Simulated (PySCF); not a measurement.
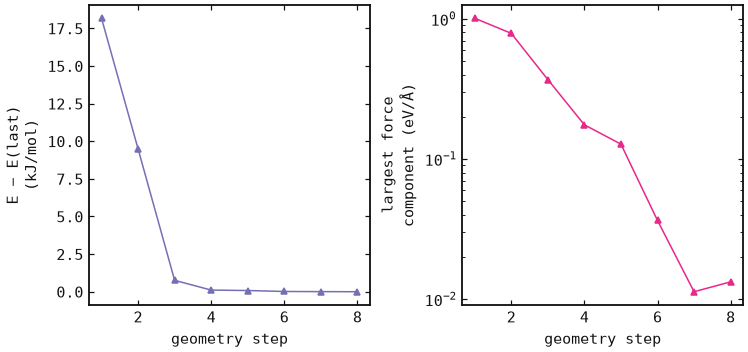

History of a geometry optimisation. The start has point group Cs.

System: PdO3- molecule (charge −1), multiplicity 4.
Method: PySCF 2.14.0, UKS-based PBE0, Pd def2-SVPD with ECP28, O def2-SVPD; non-relativistic Hamiltonian with scalar-relativistic core potentials; density fitting.

> How did the optimisation end?

The optimisation met its thresholds at geometry 8, counting the start as the first. The energy fell by about 18 kJ/mol from the first step to the last. The largest force component goes from about 1 eV/Å at the start to 0.013 eV/Å at the end.

> By which step was nine tenths of the energy gained?

By step 3 of 8.

The PySCF run behind this (4 atoms in its input) took 19 s on 4 threads (processor not recorded).
